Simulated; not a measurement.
CH3OSi2 (charge −1)

Input file:

```
crystal:
  periodic: [false, false, false]
  atoms:
    - { symbol: C, position_ang: [-0.97589, 1.63502, -0.40543] }
    - { symbol: Si, position_ang: [-0.44504, 0.06252, 0.25129] }
    - { symbol: Si, position_ang: [0.1093, -1.92098, 0.90802] }
    - { symbol: O, position_ang: [1.85794, -2.12924, 0.60965] }
    - { symbol: H, position_ang: [-1.17412, 2.50142, 0.23911] }
    - { symbol: H, position_ang: [-1.53313, 1.71137, -1.34952] }
    - { symbol: H, position_ang: [2.16094, -1.86011, -0.25312] }
total_charge: -1
basis:
  gaussian: { orbitals: "6-31G" }
hamiltonian:
  xc: pbe0
relax:
  f_tol: 0.02
  max_steps: 40
scf:
  lower_state_search: "off"
output:
  orbitals: {}
```

Run with:

```sh
dft run input.yaml --threads 1 --pin off --max-ram 2048MiB --backend cpu --events-out ev --progress --plain --runs-dir out
```

The fields are those of the run's last geometry, not of the input's.

The highest occupied orbital lies above zero, a sign that basis and functional describe the outermost electron poorly.

Theory: RKS PBE0/6-31G.

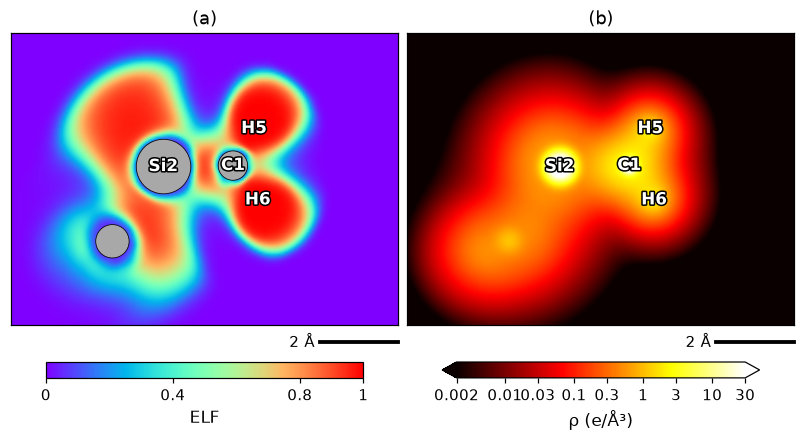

Figure 1. (a) electron localisation function; (b) electron density on the plane of atoms Si2, C1 and H6. Grey discs cover the atomic cores in the ELF map.

Q: Interpret the plot.

A: The plane passes through C, Si and H nuclei.
C–Si (1.78 Å): ρ is about 0.89 e/Å³ halfway; the ELF peaks at about 0.90 between the atoms (a covalent bond).
C–H (1.09 Å): ρ at the midpoint is about 1.8 e/Å³; the ELF climbs to about 1 towards the hydrogen, as it does in any bond to H; an ordinary covalent bond to hydrogen.
The ELF also peaks beside Si2, away from the bonds: lone-pair regions.

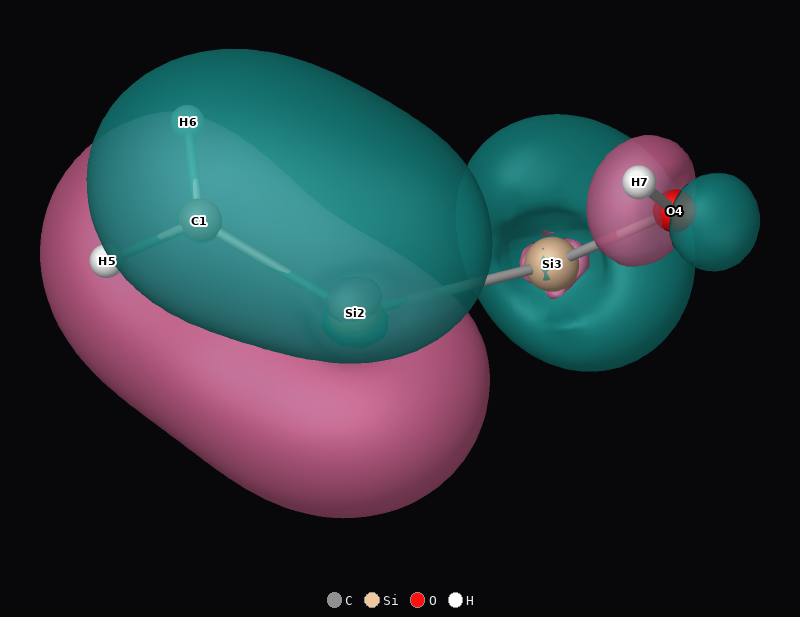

Figure 2. The HOMO−1 at ±0.06 Å⁻³ᐟ² (teal and pink are the two phases), seen from one side.

Q: Describe this orbital and give its energy.

A: Its weight (Hirshfeld) is mainly on C1 (about 45 %), Si2 (about 35 %) and Si3 (about 10 %). Its energy is −1.27 eV.

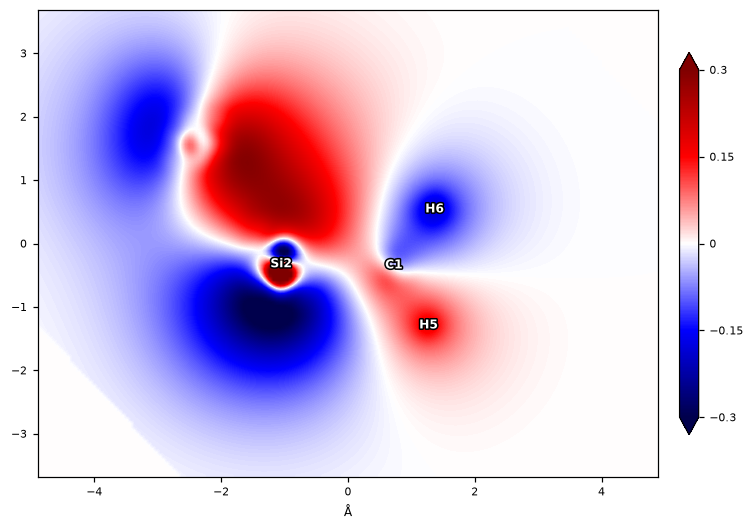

Figure 3. The HOMO on the plane of atoms H5, C1 and H6 (values in Å⁻³ᐟ²; the overall sign is arbitrary).

Q: Where does this orbital lie, and at what energy?

A: Its weight (Hirshfeld) is mainly on Si2 (about 45 %) and Si3 (about 45 %). Its energy is 0.08 eV.

The PBE0/6-31G relaxation behind this (7 atoms in its input) took 27 s of wall time on one thread of Arm Neoverse V2, with a peak memory of 0.12 GiB. The host was shared, and the program was a development build.
